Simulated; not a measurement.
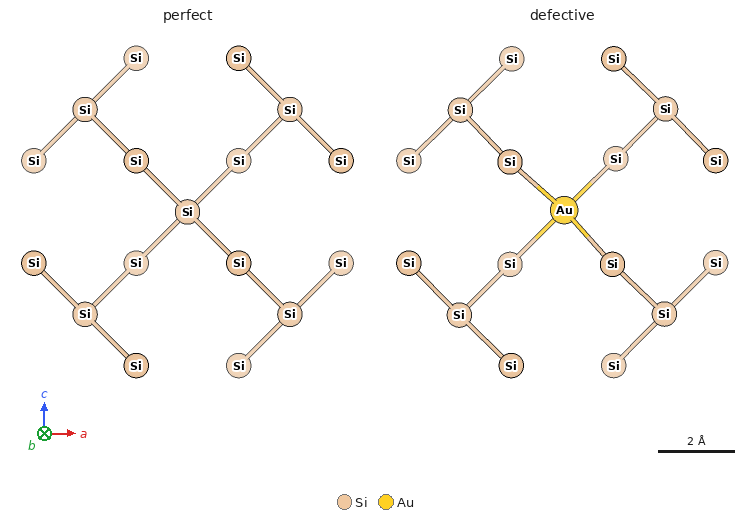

Left: perfect Si. Right: the same region with one point defect, after relaxing the atoms in a supercell of 64 sites. A ball-and-stick model of the atoms within 5.4 Å of one point, in a slice 4.2 Å thick across the line of sight, seen along the b axis.

Theory: DFT, HSE06, PAW, plane waves. (plane-wave cutoff 420 eV; k-point mesh 1 × 1 × 1; mesh shifted by (0.25, 0.25, 0.25); collinear spin) Fermi-Dirac smearing of 0.01 eV. A uniform background neutralises the charged cell. The axes drawn are those of the host's conventional cell.

What kind of defect was made?

Answer. A silicon atom is replaced by gold.

The charge state of the cell is −1.

What does the relaxation do around it?

Answer. In the host the Si atom has 4 Si at 2.35 Å; the Au atom ends with 4 Si at 2.37 to 2.40 Å. Of the host's atoms, a silicon atom moves furthest from its site, by 0.10 Å. The Au atom itself moves 0.08 Å from where it was put.

Limits of the set-up: the cell is charged, on a uniform background, and energies carry no finite-size correction.

Timing: a run of the HSE06 relaxation behind this (64 atoms in its input) needed 50 s of wall time on one NVIDIA GB300 GPU, with 8 threads of Arm Neoverse V2. Command: `dft run in.yaml --threads 8 --pin off --max-ram 118750MiB --runs-dir r --events-out ev --progress --plain --backend cuda --devices 0,`. The machine was shared, and the program was a development build.
